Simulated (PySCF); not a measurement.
# GaHS: frequency calculation

The run: frequency calculation of GaHS. Method and program: RKS PBE0-D4/def2-TZVP, density fitting (PySCF 2.14.0).

The geometry comes from this level: PBE0-D4/def2-TZVP.

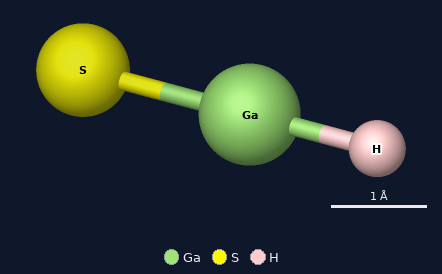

Figure 1. The input geometry (ball-and-stick view, seen at a tilt). Sticks mark near contacts. Bond lengths as drawn: Ga–H 1.53 Å and Ga–S 2.00 Å.

Key numbers

| quantity | value |
| --- | --- |
| outcome | converged |
| total energy | −63219.7807 eV |
| hardware | 4 threads of Arm Neoverse V1, 23 GiB of memory available, shared host |
| wall time | 20 s (CPU time 67 s) |
| peak memory | 1.2 GiB |

Input file
```python
import json, numpy as np
from pyscf import gto, scf, dft, mp, cc
EV, BOHR = 27.211386245988, 0.529177210903
mol = gto.M(atom="""
Ga -1.163145 0.061242 -0.528123
S -0.707663 -1.835639 -0.985704
H -1.512013 1.512950 -0.178086
""", basis="def2-tzvp", charge=0, spin=0, max_memory=7225, verbose=0)
def mean_field(mol, dm=None):
    mf = dft.RKS(mol, xc="pbe0").density_fit()
    mf.conv_tol = 1e-9; mf.grids.level = 4
    mf.kernel(dm0=dm)
    if not mf.converged: mf = mf.newton().run(mf.mo_coeff, mf.mo_occ)
    assert mf.converged
    return mf
def d4(mol):
    from pyscf.dispersion.dftd4 import DFTD4Dispersion
    real = gto.M(atom=[(mol.atom_pure_symbol(i), mol.atom_coord(i)) for i in range(3)], unit='B', charge=mol.charge, spin=None, basis='def2-svp', verbose=0)
    r = DFTD4Dispersion(real, xc="pbe0", atm=True).get_dispersion(grad=True); return r["energy"], r["gradient"]
def energy_and_gradient(mol, dm=None):
    mf = mean_field(mol, dm); e, g = d4(mol)
    return mf, (mf.e_tot + e) * EV, (mf.nuc_grad_method().kernel()[:3] + g) * EV / BOHR
out = {}
from pyscf.hessian import thermo
mf = mean_field(mol); n = mol.natm; h = mf.Hessian().kernel(); x0 = mol.atom_coords()
for i in range(n):
    for a in range(3):
        g = []
        for s in (1, -1):
            x = x0.copy(); x[i, a] += s * 0.005; g.append(d4(mol.set_geom_(x, unit='B', inplace=False))[1])
        h[i, :, a, :] += (g[0] - g[1]) / 0.01
w = thermo.harmonic_analysis(mol, h, imaginary_freq=False)['freq_wavenumber']; r = w[w > 0] * 1.239842e-4; T = [298.15, 498.15, 698.15, 898.15]
print("Vibrations: " + " ".join(f"{a:.2f}" for a in w) + f" cm⁻¹, zero-point energy {r.sum() / 2:.6f} eV")
A = [r.sum() / 2 + 8.617333e-5 * t * np.log(1 - np.exp(-r / 8.617333e-5 / t)).sum() for t in T]
out.update(energy=(mf.e_tot + d4(mol)[0]) * EV, converged=True, hessian=(h.transpose(0, 2, 1, 3).reshape(3 * n, -1) * EV / BOHR**2).round(5).tolist(), temperatures=T, free_energy=A)
out['s2'] = mf.spin_square()[0]; out['nelec'] = mol.nelec
print(f"Total energy {out['energy']:.6f} eV, <S^2> {out['s2']:.4f}")
json.dump(out, open("out.json", "w"), default=float)
```

Command:
```bash
OMP_NUM_THREADS=4 python run.py
```

Output
```
Vibrations: 481.32 481.39 630.20 2084.72 cm⁻¹, zero-point energy 0.227984 eV
Total energy -63219.780748 eV, <S^2> 0.0000
```

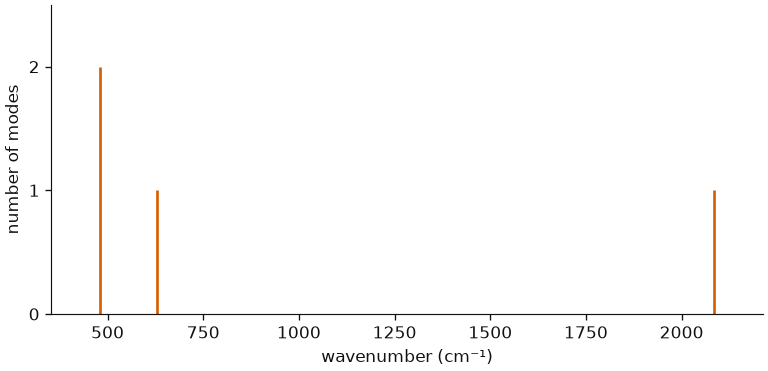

Figure 2. Harmonic vibrational wavenumbers from the force constants; neighbouring modes closer than 7 cm⁻¹ are counted in one stick. 4 modes from 481 to 2085 cm⁻¹, none imaginary.
